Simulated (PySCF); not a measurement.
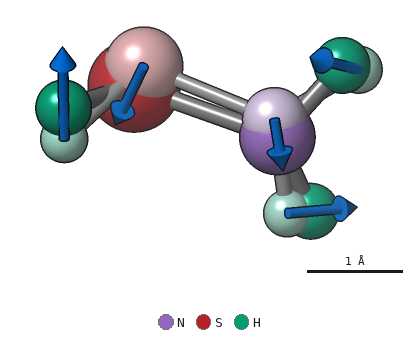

This is a relaxation of NH$_{3}$S. The starting structure is drawn faded, the final one solid; blue arrows show the displacements, 3 times their true length. The two geometries are superimposed by the best rigid fit.

A ball-and-stick model, seen face on.

The start comes from MMFF94s. Its atoms were then displaced at random by about 0.03 Å.

Level of theory: PySCF, PBE0-D3(BJ)/def2-SVP geometry optimisation, gas phase. 

### What did the optimiser do to the structure, and how much energy did it gain?

After 8 geometry steps the energy has fallen by 0.900 eV. An H atom moves most after the best rigid fit: 0.39 Å. Largest moves by element: H 0.39 Å, S 0.30 Å, N 0.20 Å. Some distances before and after: N–S 1.565 → 1.714 Å, H–N 1.091 → 1.017 Å, H–S 1.338 → 1.356 Å. Bond angles that change, for instance: H–N–H 102.5° → 109.4°, S–N–H 116.8° → 110.8°, S–N–H 107.7° → 110.8°. Among other motions, groups turn about N–S by about 50°.

Cost: the PBE0-D3(BJ)/def2-SVP geometry optimisation behind this (5 atoms in its input) took 3.6 s of wall time on one thread of Arm Neoverse V2, with a peak memory of 0.25 GiB. The host was shared, so the time is rough.
